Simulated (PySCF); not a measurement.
Excited-state calculation, with input and output: C2H6OSSi

- system: C2H6OSSi
- method: TDDFT PBE0/6-311+G(2d,p), vertical, gas phase, core orbitals frozen in the response (PySCF 2.14.0)

The geometry comes from this level: GFN2-xTB. It belongs to a series of runs on one base structure; here: PBE0/6-311+G(2d,p); 1 states; conv 1e-07.

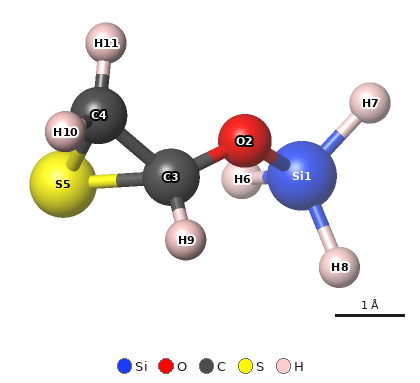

Figure 1. The input geometry (ball-and-stick view, seen at an oblique angle; atoms are numbered from 1 in the order of the input). Bond lengths as drawn: C–C 1.48 Å, C–H 1.08 to 1.09 Å, C–O 1.35 Å, C–S 1.80 to 1.82 Å, H–Si 1.45 to 1.46 Å and O–Si 1.64 Å.

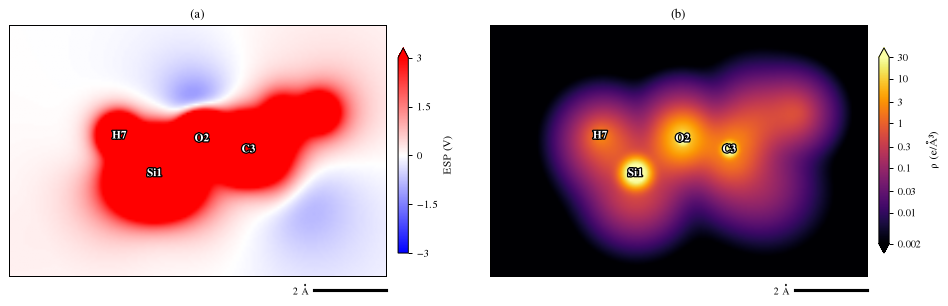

Figure 2. (a) electrostatic potential; (b) electron density on the plane of atoms O2, Si1 and H7. The section cuts through Si, O, C and H sites. C–O (1.35 Å): ρ at the midpoint is about 2.3 e/Å³, with its minimum of 2 e/Å³ about 0.5 Å from C. Si–O (1.64 Å): ρ is about 1.2 e/Å³ halfway. Si–H (1.45 Å): ρ at the midpoint is about 0.88 e/Å³.

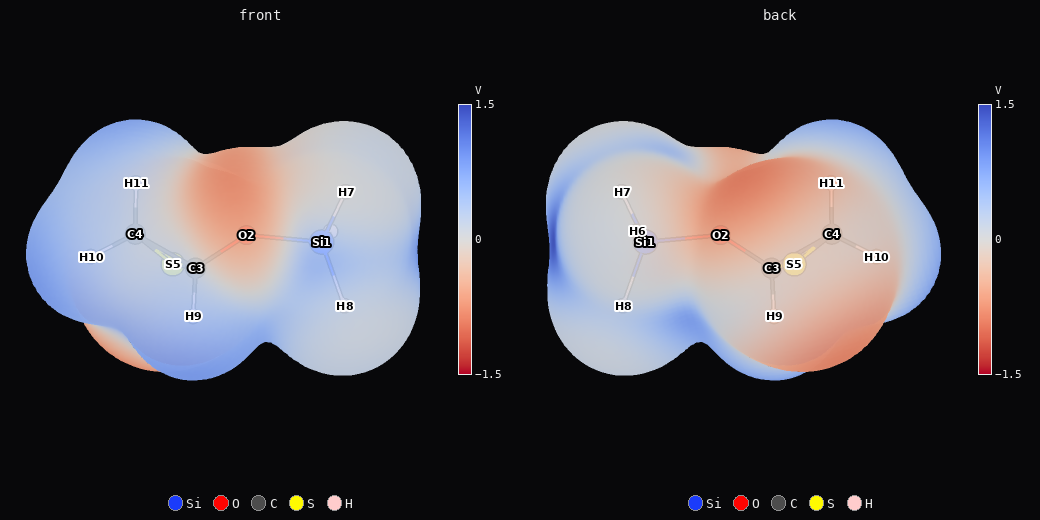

Figure 3. The molecular electrostatic potential painted on the density surface at 0.001 e/bohr³, seen at a tilt and from behind; red is negative and blue positive.

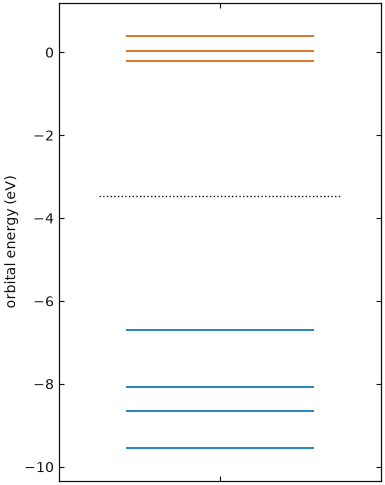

Figure 4. Orbital energies near the frontier; the dotted line parts filled from empty levels, and levels within 0.02 eV of each other stand side by side. Highest filled −6.71 eV, lowest empty −0.22 eV, 6.49 eV apart.

The input that produced these results follows, with the program's output.

**The input**
```
{"job": {"kind": "uv", "xc": "PBE0", "basis": "6-311+G(2d,p)", "nstates": 1, "ntriplets": 2, "tda": false, "scf": {"conv": 1e-07}}, "charge": 0, "multiplicity": 1}
Si     1.924873     0.442400    -0.017155
O      0.375638     0.253518     0.478361
C     -0.599317    -0.551899     0.013763
C     -1.984977    -0.037344    -0.061918
S     -1.222508    -0.306516    -1.673526
H      1.959019     0.897003    -1.404778
H      2.312180     1.438554     0.965903
H      2.639336    -0.830994     0.096295
H     -0.452568    -1.605817     0.246234
H     -2.806716    -0.698673     0.177539
H     -2.139536     1.002439     0.193238
```

The first line tells a small driver script what to run in PySCF; the rest is the geometry in Å.

Launch command:
```bash
OMP_NUM_THREADS=1 python <driver script> task.json out
```

**Output**
```
final grid: 89528 points
cycle   1  E = -842.2782546326  dE =  6.773e-01  |g| = 6.543e-01  |ddm| = 2.930e+00
cycle   2  E = -842.1703224359  dE =  1.079e-01  |g| = 1.009e+00  |ddm| = 1.675e+00
cycle   3  E = -842.3499581851  dE = -1.796e-01  |g| = 9.827e-02  |ddm| = 1.277e+00
cycle   4  E = -842.3514046854  dE = -1.447e-03  |g| = 5.625e-02  |ddm| = 1.758e-01
cycle   5  E = -842.3521675837  dE = -7.629e-04  |g| = 1.277e-02  |ddm| = 7.508e-02
cycle   6  E = -842.3522019456  dE = -3.436e-05  |g| = 4.249e-03  |ddm| = 1.406e-02
cycle   7  E = -842.3522061800  dE = -4.234e-06  |g| = 9.596e-04  |ddm| = 5.057e-03
cycle   8  E = -842.3522064069  dE = -2.270e-07  |g| = 2.606e-04  |ddm| = 1.491e-03
cycle   9  E = -842.3522064230  dE = -1.612e-08  |g| = 6.524e-05  |ddm| = 3.886e-04
converged SCF energy = -842.3522064230

Static polarisability (au): isotropic 69.832, principal 60.507 68.812 80.175

Singlet excitations
state   eV       nm        f      main configurations
  1   4.9231    251.8   0.00097   H->L+1 0.49, H->L 0.45

Triplet excitations (Tamm-Dancoff, eV): 4.4903 5.4425
```

**Summary**

| quantity | value |
| --- | --- |
| outcome | converged |
| total energy | −842.352206 hartree |
| HOMO | −6.71 eV |
| LUMO | −0.22 eV |
| dipole moment | 1.26 D |
| mean polarisability | 69.83 a.u. |
| lowest singlet excitation | 4.92 eV |
| hardware | 1 CPU thread, shared host |
| wall time | 17 s |
| peak memory | 0.67 GiB |

**Remarks**

Settings noted for this run: PBE0/6-311+G(2d,p); 1 states; conv 1e-07.

Hardware: one thread of Intel Xeon Platinum 8488C. The machine was shared with other jobs.
